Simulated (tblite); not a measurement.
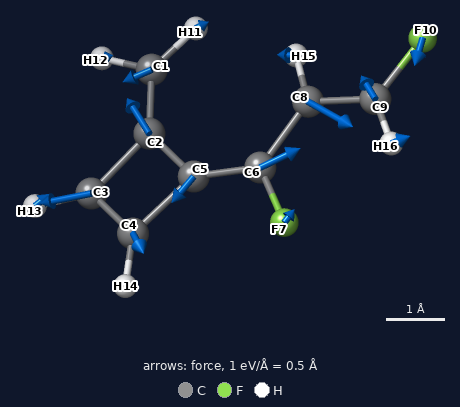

Starting geometry of C8H6F2 with the computed forces as blue arrows. A ball-and-stick model, seen at a tilt.

All numbers below come from GFN2-xTB geometry optimisation, gas phase (tblite). 

Question: What follows when this structure is relaxed?

Answer: It isn't relaxed: the largest force vector, on C8, is 2.36 eV/Å. The final displacements follow the starting forces only in part (cosine between the two patterns 0.42). The energy falls by 9.00 kcal/mol in 41 geometry steps. H16 moves most after the best rigid fit: 0.21 Å. By element the largest moves are H 0.21 Å, C 0.12 Å, F 0.08 Å. Among the contacts that change: C2–C5 1.444 → 1.495 Å, C5–C6 1.300 → 1.337 Å, C9–F10 1.365 → 1.338 Å, C3–C4 1.332 → 1.354 Å. Among the angles between lasting bonds that change: C6–C8–H15 127.6° → 116.6°, F10–C9–H16 120.5° → 112.7°, C6–C8–C9 116.1° → 122.9°.
